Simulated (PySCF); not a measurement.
# CH8AsB: core binding energies at several levels of theory

How much do the core binding energies of CH8AsB (`[BH3-][AsH2+]C`) depend on the level of theory, and what does each level cost?

The runs use PySCF 2.14.0, with density-fitted response routines of our own; the level of theory stands in each step. All values are computed, except where a source is named. Atoms count from 0, in the outputs and in this text.

## Step 1: The starting structure

11 atoms, charge 0, multiplicity 1; geometry from: GFN2-xTB. The atoms were then displaced at random by about 0.01 Å, so the start is not that level's minimum.

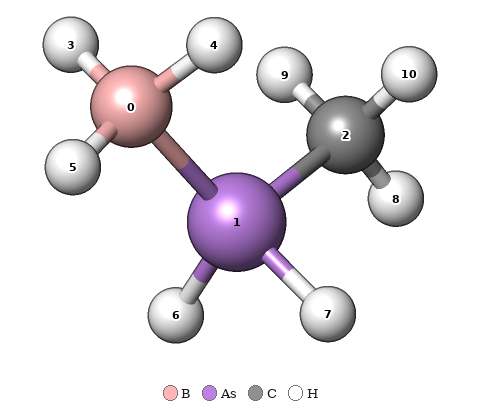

As it starts; boron pink, arsenic purple, carbon grey, hydrogen white, atoms numbered.

## Step 2: Optimising the geometry at PBE0-D3(BJ)/def2-SVP

What the job is given:

```
{"job": {"xc": "PBE0", "basis": "def2-SVP", "d3": "d3bj", "grid": 1, "shake": 0.01, "kind": "geom"}, "charge": 0, "multiplicity": 1}
B      1.662890     0.458010    -0.620040
As     0.049200    -0.720340    -0.105660
C     -1.497860     0.243520     0.622850
H      1.937960     1.019640     0.407800
H      1.148380     1.211870    -1.437510
H      2.501160    -0.202970    -1.055830
H      0.170790    -1.805290     0.911410
H     -0.642970    -1.581890    -1.086010
H     -2.301120    -0.411900     0.915540
H     -1.158520     0.792830     1.528440
H     -1.831810     0.970680    -0.096670
```

The run is started by

```sh
$ OMP_NUM_THREADS=1 python probes_run.py task.json out
```

One launch serves the whole session: the jobs run in the order shown.

Output:

```text
step   0  E = -2302.92715986  max force = 0.026028
step   1  E = -2302.93159680  max force = 0.011475
step   2  E = -2302.93223677  max force = 0.003516
step   3  E = -2302.93234007  max force = 0.000801
step   4  E = -2302.93239510  max force = 0.001640
step   5  E = -2302.93243021  max force = 0.001512
step   6  E = -2302.93244345  max force = 0.000633
step   7  E = -2302.93245018  max force = 0.000182
optimisation converged
```

It took 32 s on 1 thread of Arm Neoverse V1, shared host; peak memory 0.42 GiB.

The steps of the relaxation:

```tsv
step	energy from step 0 (eV)	largest force component (eV/Å)
0	0.0000	1.3384
1	-0.1207	0.5901
2	-0.1381	0.1808
3	-0.1410	0.0412
4	-0.1425	0.0843
5	-0.1434	0.0778
6	-0.1438	0.0326
7	-0.1440	0.0094
```

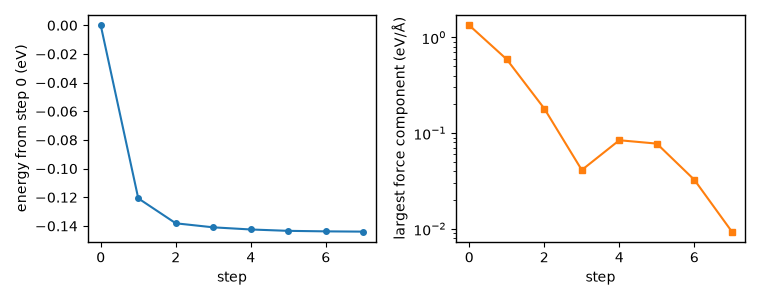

Energy and largest force along the relaxation.

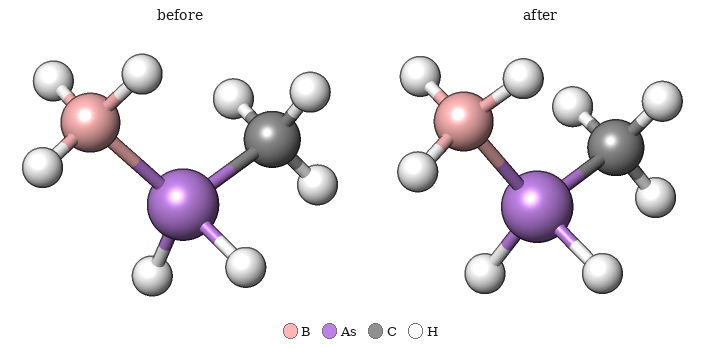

Before and after, at one scale.

Close pairs (by a distance rule), those that changed most:

```tsv
bond	before (Å)	after (Å)	change (Å)
B0–H5	1.153	1.220	+0.067
As1–H7	1.477	1.512	+0.034
B0–As1	2.063	2.033	-0.030
As1–C2	1.963	1.936	-0.027
C2–H10	1.076	1.099	+0.022
C2–H8	1.077	1.097	+0.020
As1–H6	1.492	1.512	+0.019
B0–H3	1.203	1.223	+0.019
```

The end geometry stands in the next job.

```tsv
at the end point	value
rotational constants (GHz, main isotopes)	13.546, 5.293, 4.210
dipole moment (D)	4.64
```

## Step 3: X-ray photoelectron lines: SCAN, X2C

What the job is given:

```
{"job": {"kind": "xps"}, "charge": 0, "multiplicity": 1}
B      1.477145     0.555371    -0.865817
As     0.071039    -0.686138    -0.081365
C     -1.382421     0.178004     0.861465
H      1.863961     1.165838     0.120328
H      0.831082     1.228769    -1.654650
H      2.305291    -0.181709    -1.374243
H      0.524152    -1.714549     0.929537
H     -0.673608    -1.606310    -1.021752
H     -2.123640    -0.547703     1.219678
H     -0.959670     0.732006     1.710488
H     -1.858152     0.893649     0.177183
```

With the program's defaults for keys left out, this is: delta-SCF UKS SCAN, pcX-2 on the ionised atom, pcseg-1 elsewhere, spin-free X2C.

Output:

```text
ground state, core basis on atom 0 (B), 126 functions
  cycle   1  E = -2323.05631262  |g| = 4.75e-01
  cycle   2  E = -2323.00485980  |g| = 5.93e-01
  cycle   3  E = -2323.13219294  |g| = 5.78e-02
  cycle   4  E = -2323.13282717  |g| = 2.11e-02
  cycle   5  E = -2323.13285455  |g| = 1.46e-02
  cycle   6  E = -2323.13291131  |g| = 5.85e-03
  cycle   7  E = -2323.13292346  |g| = 2.95e-04
  E(ground) = -2323.03776642 Eh
hole in B 1s of atom 0
  cycle   1  E = -2315.58690796  |g| = 1.17e+00
  cycle   2  E = -2314.96341108  |g| = 1.48e+00
  cycle   3  E = -2315.97066968  |g| = 2.68e-01
  cycle   4  E = -2316.00853022  |g| = 1.03e-01
  cycle   5  E = -2316.01421033  |g| = 3.05e-02
  cycle   6  E = -2316.01468172  |g| = 1.08e-02
  cycle   7  E = -2316.01476237  |g| = 5.02e-03
  cycle   8  E = -2316.01478056  |g| = 2.01e-03
  cycle   9  E = -2316.01478531  |g| = 1.18e-03
  cycle  10  E = -2316.01478771  |g| = 2.43e-04
  E(ion) = -2315.92014559 Eh   <S^2> = 0.7772   hole on atom = 1.000   binding energy = 193.680 eV
ground state, core basis on atom 2 (C), 126 functions
  cycle   1  E = -2323.14229321  |g| = 5.70e-02
  cycle   2  E = -2323.14226488  |g| = 1.97e-02
  cycle   3  E = -2323.14226773  |g| = 1.98e-02
  cycle   4  E = -2323.14237155  |g| = 2.19e-03
  cycle   5  E = -2323.14237412  |g| = 4.09e-04
  E(ground) = -2323.04566630 Eh
hole in C 1s of atom 2
  cycle   1  E = -2311.86285809  |g| = 1.50e+00
  cycle   2  E = -2310.87307213  |g| = 1.93e+00
  cycle   3  E = -2312.34137196  |g| = 3.99e-01
  cycle   4  E = -2312.40236752  |g| = 2.10e-01
  cycle   5  E = -2312.43498830  |g| = 5.38e-02
  cycle   6  E = -2312.43668825  |g| = 9.24e-03
  cycle   7  E = -2312.43675205  |g| = 3.76e-03
  cycle   8  E = -2312.43676400  |g| = 8.93e-04
  cycle   9  E = -2312.43676522  |g| = 3.92e-04
  E(ion) = -2312.33958242 Eh   <S^2> = 0.7693   hole on atom = 1.000   binding energy = 291.327 eV
```

It took 12 s on 1 thread of Arm Neoverse V1, shared host; peak memory 0.42 GiB.

The holes in one table. −ε is the ground-state orbital energy:

```tsv
hole	stands for	environment	ΔSCF (eV)	−ε (eV)	⟨S²⟩
B1s on B0	B0	boron bonded to As, 3 H	193.68	178.4	0.777
C1s on C2	C2	methyl carbon bonded to As	291.33	274.6	0.769
```

## Step 4: X-ray photoelectron lines: B3LYP, X2C

Same as in step 3 but for these lines:

```diff
@@ -1,2 +1,2 @@
-{"job": {"kind": "xps"}, "charge": 0, "multiplicity": 1}
+{"job": {"kind": "xps", "xc": "B3LYP"}, "charge": 0, "multiplicity": 1}
 B      1.477145     0.555371    -0.865817
```

With the program's defaults for keys left out, this is: delta-SCF UKS B3LYP, pcX-2 on the ionised atom, pcseg-1 elsewhere, spin-free X2C.

Output:

```text
ground state, core basis on atom 0 (B), 126 functions
  cycle   1  E = -2322.90596658  |g| = 3.91e-01
  cycle   2  E = -2322.89350420  |g| = 4.36e-01
  cycle   3  E = -2322.96107462  |g| = 2.23e-02
  cycle   4  E = -2322.96116306  |g| = 1.69e-02
  cycle   5  E = -2322.96125275  |g| = 3.66e-03
  cycle   6  E = -2322.96125600  |g| = 5.38e-04
  cycle   7  E = -2322.96125525  |g| = 1.44e-04
  E(ground) = -2322.96408123 Eh
hole in B 1s of atom 0
  cycle   1  E = -2315.39920093  |g| = 1.17e+00
  cycle   2  E = -2314.94190697  |g| = 1.38e+00
  cycle   3  E = -2315.80240957  |g| = 2.35e-01
  cycle   4  E = -2315.83151244  |g| = 7.31e-02
  cycle   5  E = -2315.83426954  |g| = 2.29e-02
  cycle   6  E = -2315.83455390  |g| = 4.70e-03
  cycle   7  E = -2315.83456857  |g| = 1.46e-03
  cycle   8  E = -2315.83457253  |g| = 6.32e-04
  cycle   9  E = -2315.83457298  |g| = 2.15e-04
  E(ion) = -2315.83738639 Eh   <S^2> = 0.7607   hole on atom = 1.000   binding energy = 193.927 eV
ground state, core basis on atom 2 (C), 126 functions
  cycle   1  E = -2322.96840530  |g| = 4.23e-02
  cycle   2  E = -2322.96838878  |g| = 1.69e-02
  cycle   3  E = -2322.96841657  |g| = 1.39e-02
  cycle   4  E = -2322.96846623  |g| = 1.44e-03
  cycle   5  E = -2322.96846791  |g| = 2.25e-04
  E(ground) = -2322.97119738 Eh
hole in C 1s of atom 2
  cycle   1  E = -2311.69209896  |g| = 1.51e+00
  cycle   2  E = -2311.00544094  |g| = 1.82e+00
  cycle   3  E = -2312.21244765  |g| = 3.00e-01
  cycle   4  E = -2312.25078386  |g| = 1.09e-01
  cycle   5  E = -2312.25899947  |g| = 2.55e-02
  cycle   6  E = -2312.25942568  |g| = 3.85e-03
  cycle   7  E = -2312.25943883  |g| = 1.33e-03
  cycle   8  E = -2312.25944009  |g| = 4.71e-04
  E(ion) = -2312.26212649 Eh   <S^2> = 0.7609   hole on atom = 1.000   binding energy = 291.409 eV
```

It took 12 s on 1 thread of Arm Neoverse V1, shared host; peak memory 0.49 GiB.

Binding energies by hole, beside the orbital energy of the ground state; the difference holds orbital relaxation and, for a density functional, its self-interaction error:

```tsv
hole	stands for	environment	ΔSCF (eV)	−ε (eV)	⟨S²⟩
B1s on B0	B0	boron bonded to As, 3 H	193.93	182.1	0.761
C1s on C2	C2	methyl carbon bonded to As	291.41	277.9	0.761
```

## Step 5: X-ray photoelectron lines: PBE0, X2C

Same as in step 4 but for these lines:

```diff
@@ -1,2 +1,2 @@
-{"job": {"kind": "xps", "xc": "B3LYP"}, "charge": 0, "multiplicity": 1}
+{"job": {"kind": "xps", "xc": "PBE0"}, "charge": 0, "multiplicity": 1}
 B      1.477145     0.555371    -0.865817
```

Method: delta-SCF UKS PBE0, pcX-2 on the ionised atom, pcseg-1 elsewhere, spin-free X2C.

Output:

```text
ground state, core basis on atom 0 (B), 126 functions
  cycle   1  E = -2322.48854924  |g| = 3.56e-01
  cycle   2  E = -2322.48838429  |g| = 3.61e-01
  cycle   3  E = -2322.53527016  |g| = 1.65e-02
  cycle   4  E = -2322.53533027  |g| = 1.07e-02
  cycle   5  E = -2322.53536805  |g| = 2.89e-03
  cycle   6  E = -2322.53537089  |g| = 4.57e-04
  E(ground) = -2322.53785539 Eh
hole in B 1s of atom 0
  cycle   1  E = -2315.00055875  |g| = 1.17e+00
  cycle   2  E = -2314.67666548  |g| = 1.26e+00
  cycle   3  E = -2315.40488006  |g| = 2.25e-01
  cycle   4  E = -2315.43221727  |g| = 6.10e-02
  cycle   5  E = -2315.43414605  |g| = 1.88e-02
  cycle   6  E = -2315.43434196  |g| = 4.12e-03
  cycle   7  E = -2315.43435552  |g| = 1.52e-03
  cycle   8  E = -2315.43435873  |g| = 6.75e-04
  cycle   9  E = -2315.43435933  |g| = 2.24e-04
  E(ion) = -2315.43683023 Eh   <S^2> = 0.7660   hole on atom = 1.000   binding energy = 193.229 eV
ground state, core basis on atom 2 (C), 126 functions
  cycle   1  E = -2322.54326410  |g| = 5.74e-02
  cycle   2  E = -2322.54326123  |g| = 1.30e-02
  cycle   3  E = -2322.54325235  |g| = 1.41e-02
  cycle   4  E = -2322.54330525  |g| = 7.14e-04
  cycle   5  E = -2322.54330418  |g| = 1.25e-04
  E(ground) = -2322.54568826 Eh
hole in C 1s of atom 2
  cycle   1  E = -2311.28692113  |g| = 1.51e+00
  cycle   2  E = -2310.77765754  |g| = 1.68e+00
  cycle   3  E = -2311.81308952  |g| = 2.82e-01
  cycle   4  E = -2311.84823822  |g| = 8.70e-02
  cycle   5  E = -2311.85335630  |g| = 2.10e-02
  cycle   6  E = -2311.85364743  |g| = 3.46e-03
  cycle   7  E = -2311.85365813  |g| = 1.39e-03
  cycle   8  E = -2311.85366100  |g| = 4.70e-04
  E(ion) = -2311.85600506 Eh   <S^2> = 0.7644   hole on atom = 1.000   binding energy = 290.881 eV
```

Run time: 12 s. Hardware: 1 thread of Arm Neoverse V1, shared host; peak memory 0.49 GiB.

The holes in one table. −ε is the ground-state orbital energy:

```tsv
hole	stands for	environment	ΔSCF (eV)	−ε (eV)	⟨S²⟩
B1s on B0	B0	boron bonded to As, 3 H	193.23	182.9	0.766
C1s on C2	C2	methyl carbon bonded to As	290.88	279.3	0.764
```

## Step 6: X-ray photoelectron lines: PBE, X2C

Same as in step 5 but for these lines:

```diff
@@ -1,2 +1,2 @@
-{"job": {"kind": "xps", "xc": "PBE0"}, "charge": 0, "multiplicity": 1}
+{"job": {"kind": "xps", "xc": "PBE"}, "charge": 0, "multiplicity": 1}
 B      1.477145     0.555371    -0.865817
```

With the program's defaults for keys left out, this is: delta-SCF UKS PBE, pcX-2 on the ionised atom, pcseg-1 elsewhere, spin-free X2C.

Output:

```text
ground state, core basis on atom 0 (B), 126 functions
  cycle   1  E = -2322.36846263  |g| = 5.00e-01
  cycle   2  E = -2322.25906691  |g| = 7.30e-01
  cycle   3  E = -2322.45613977  |g| = 4.63e-02
  cycle   4  E = -2322.45674242  |g| = 2.75e-02
  cycle   5  E = -2322.45699392  |g| = 9.88e-03
  cycle   6  E = -2322.45702460  |g| = 1.12e-03
  cycle   7  E = -2322.45702316  |g| = 2.07e-04
  E(ground) = -2322.46036023 Eh
hole in B 1s of atom 0
  cycle   1  E = -2314.92968307  |g| = 1.18e+00
  cycle   2  E = -2314.05397809  |g| = 1.65e+00
  cycle   3  E = -2315.31312682  |g| = 2.98e-01
  cycle   4  E = -2315.35608006  |g| = 1.36e-01
  cycle   5  E = -2315.36564014  |g| = 4.69e-02
  cycle   6  E = -2315.36682539  |g| = 8.12e-03
  cycle   7  E = -2315.36686785  |g| = 2.23e-03
  cycle   8  E = -2315.36687166  |g| = 7.61e-04
  cycle   9  E = -2315.36687020  |g| = 1.64e-04
  E(ion) = -2315.37018893 Eh   <S^2> = 0.7638   hole on atom = 1.000   binding energy = 192.933 eV
ground state, core basis on atom 2 (C), 126 functions
  cycle   1  E = -2322.46447909  |g| = 7.18e-02
  cycle   2  E = -2322.46440627  |g| = 2.30e-02
  cycle   3  E = -2322.46430746  |g| = 2.98e-02
  cycle   4  E = -2322.46454690  |g| = 2.74e-03
  cycle   5  E = -2322.46454838  |g| = 5.62e-04
  cycle   6  E = -2322.46454965  |g| = 7.00e-05
  E(ground) = -2322.46776234 Eh
hole in C 1s of atom 2
  cycle   1  E = -2311.22182012  |g| = 1.52e+00
  cycle   2  E = -2309.52046514  |g| = 2.30e+00
  cycle   3  E = -2311.64838520  |g| = 4.49e-01
  cycle   4  E = -2311.69357141  |g| = 3.45e-01
  cycle   5  E = -2311.78682554  |g| = 6.96e-02
  cycle   6  E = -2311.78969376  |g| = 1.64e-02
  cycle   7  E = -2311.78989423  |g| = 4.19e-03
  cycle   8  E = -2311.78990763  |g| = 6.09e-04
  cycle   9  E = -2311.78990738  |g| = 3.25e-04
  E(ion) = -2311.79306517 Eh   <S^2> = 0.7618   hole on atom = 1.000   binding energy = 290.473 eV
```

Wall time 7.5 s (1 thread of Arm Neoverse V1, shared host); peak memory 0.49 GiB.

Binding energies by hole, beside the orbital energy of the ground state; the difference holds orbital relaxation and, for a density functional, its self-interaction error:

```tsv
hole	stands for	environment	ΔSCF (eV)	−ε (eV)	⟨S²⟩
B1s on B0	B0	boron bonded to As, 3 H	192.93	175.4	0.764
C1s on C2	C2	methyl carbon bonded to As	290.47	270.0	0.762
```

(Part 1 of 2 ends here.)
